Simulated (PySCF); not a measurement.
## A study: CH3Cl3Sn, SMILES `C[Sn](Cl)(Cl)Cl`

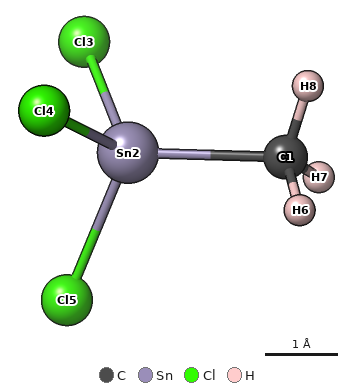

The molecule, with its atoms numbered as below. No frequency check shows the geometry to be a minimum.

Cartesian coordinates (Å):

```
C1       0.0057   -0.0024    2.4388
Sn2      0.0005    0.0000    0.2206
Cl3     -1.2197    1.7722   -0.6630
Cl4     -0.9277   -1.9401   -0.6651
Cl5      2.1427    0.1688   -0.6692
H6       0.5923   -0.8499    2.7632
H7       0.4523    0.9292    2.7641
H8      -1.0248   -0.0812    2.7662
```

Part 1: Bonding charge

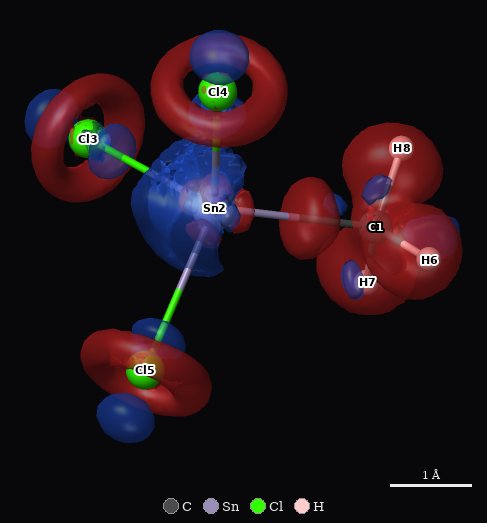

Deformation density (molecule less spherical, spin-averaged free atoms at the same positions), surfaces at ±0.06 e/Å³; red: gain, blue: loss.

Level of theory: BP86/def2-SVP (PySCF), at a geometry from GFN2-xTB. Core potentials replace the inner electrons of Sn; spin–orbit coupling isn't included.

**How much density has each bond gained at its critical point, relative to the free atoms?**

C1–H6, C1–H7 and C1–H8: +0.66 e/Å³ at the bond critical point (bond length 1.08 Å, Mayer order 1.0). C1–Sn2: +0.11 e/Å³ at the bond critical point (bond length 2.22 Å, Mayer order 0.9). Sn2–Cl5, Sn2–Cl3 and Sn2–Cl4: +0.01 e/Å³ at the bond critical point (bond length 2.33 Å, Mayer order 1.1). In all, 1.6 electrons gather in the regions of gain relative to the promolecule. A small or negative value marks a very polar bond, one between electron-rich atoms, whose free-atom densities already overlap strongly, a long bond to a heavier atom, or a closed-shell contact such as a hydrogen bond.

**Where do the Hirshfeld charges lie?**

The highest Hirshfeld charge is on Sn2 (+0.47 e), the lowest on Cl3, Cl4 and Cl5 (−0.16 e).

```json
{"atom": "C1", "charge (e)": "−0.15"}
{"atom": "Sn2", "charge (e)": "+0.47"}
{"atom": "Cl3", "charge (e)": "−0.16"}
{"atom": "Cl4", "charge (e)": "−0.16"}
{"atom": "Cl5", "charge (e)": "−0.16"}
{"atom": "H6", "charge (e)": "+0.06"}
{"atom": "H7", "charge (e)": "+0.06"}
{"atom": "H8", "charge (e)": "+0.06"}
```

Part 2: Bond critical points

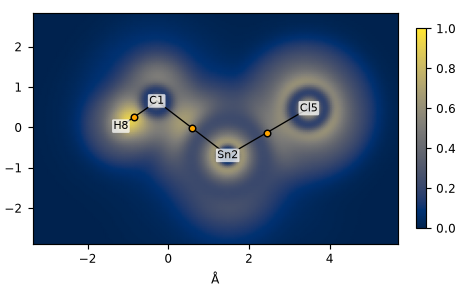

Localised orbital locator (LOL) in the plane of C1, Sn2, Cl5 and H8, with bond paths and bond critical points (dots).

**What values does LOL take at the bond critical points in this plane?**

C1–H8: about 0.89; C1–Sn2: about 0.49; Sn2–Cl5: about 0.39. Values above 0.5 mark slow, localised electrons, as in shared pairs; low values at a critical point mark a polar or closed-shell contact whose critical point lies between the shells.

**Where along C1–H8 does the critical point lie?**

0.70 Å from C1 and 0.39 Å from H8.

Part 3: Local ionisation energy

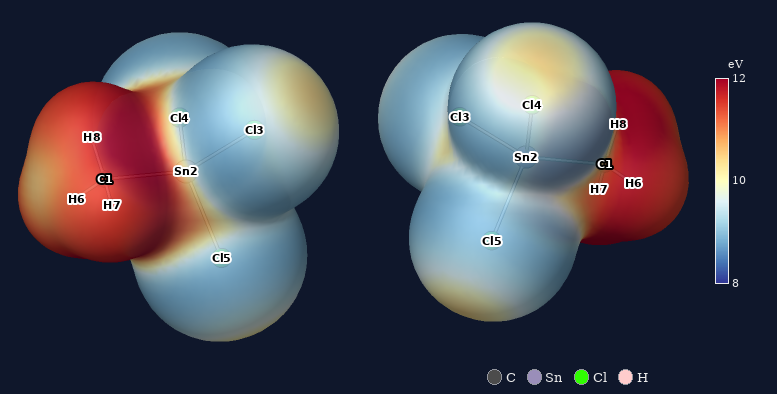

Average local ionisation energy on the surface of electron density 0.001 a.u. (back view left, front view right).

**Locate the minima of the map.**

The lowest value is 8.8 eV, 2.1 Å from Cl5, and at like points elsewhere. For comparison, the highest occupied orbital lies at −7.6 eV.

**What volume does the surface enclose, and what is the dipole moment?**

About 153 Å³; the dipole moment is 3.4 D.

Part 4: Excited states

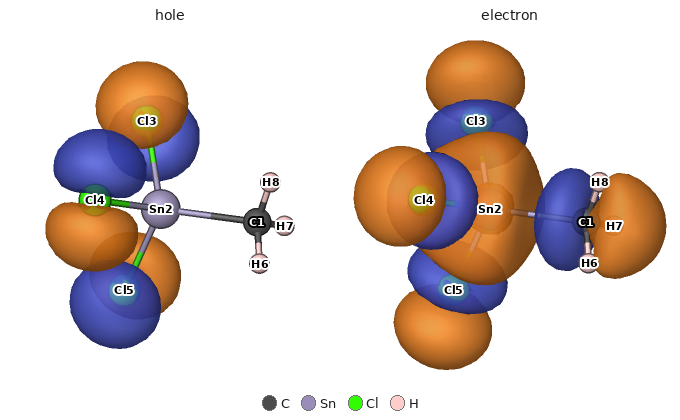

Leading natural transition orbital pair of S₁ (TDA singlet states); the surfaces enclose about 85 % of each orbital's density.

Method: PBE0/def2-SVPD; geometry: GFN2-xTB; program: PySCF. Core potentials replace the inner electrons of Sn; spin–orbit coupling isn't included.

**Give its energy and the atoms that hole and electron lie on.**

5.42 eV (229 nm), f = 0.000 (dark); the leading pair carries 99 %; hole on Cl3, Cl4 and Cl5 (32 % each), electron on Sn2 (33 %), Cl3, Cl4 and Cl5 (16 % each) and C1 (13 %); their centroids lie 0.7 Å apart. In canonical orbitals it is mainly HOMO−1 → LUMO (99 %). The HOMO–LUMO gap is 6.61 eV.

Part 5: In an electric field

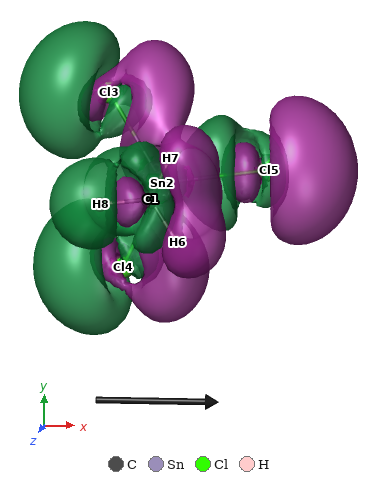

Change of the electron density in a uniform field of 0.10 V/Å along +x (arrow), surfaces at ±0.0004 e/Å³ (green: gain, purple: loss).

Computed with PySCF, PBE0/def2-SVPD, geometry: GFN2-xTB. Core potentials replace the inner electrons of Sn; spin–orbit coupling isn't included.

The field was applied in both directions; the picture shows the one opposite to the script's first.

**What dipole is induced, and what polarisability does it imply?**

The induced dipole is 0.48 D (along the field); α along this axis, from the fields in both directions, is 94 bohr³ (13.9 Å³).

Part 6: Removing or adding an electron

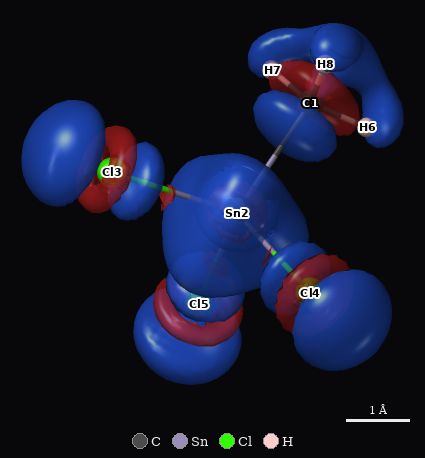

Fukui function f⁺ = ρ(N+1) − ρ(N) at fixed geometry, surfaces at ±0.015 e/Å³ (blue positive, red negative).

PySCF calculation, BP86/def2-SVPD, gas phase; geometry: GFN2-xTB. Core potentials replace the inner electrons of Sn; spin–orbit coupling isn't included.

**Which atoms respond most to the addition of an electron?**

f⁺ (Hirshfeld-condensed) is largest on Cl3, Cl4 and Cl5 (0.19 each) and Sn2 (0.19); the vertical electron affinity is 1.08 eV (the stability of the anion's solution wasn't checked; the anion's highest orbital has positive energy, so this value and f⁺ depend on the basis). Condensed values hint at sites of nucleophilic attack but needn't mark the atom that reacts. Shares this close don't rank the sites. Orbital relaxation makes it negative in places (0.14 e in all).

Time and hardware: 4 timed runs behind this (inputs of 8 atoms) took 24 s to 7.3 min of wall time each, on one thread of Intel Xeon Platinum 8259CL (Skylake/Cascade Lake). The hosts were shared, so the times are rough.
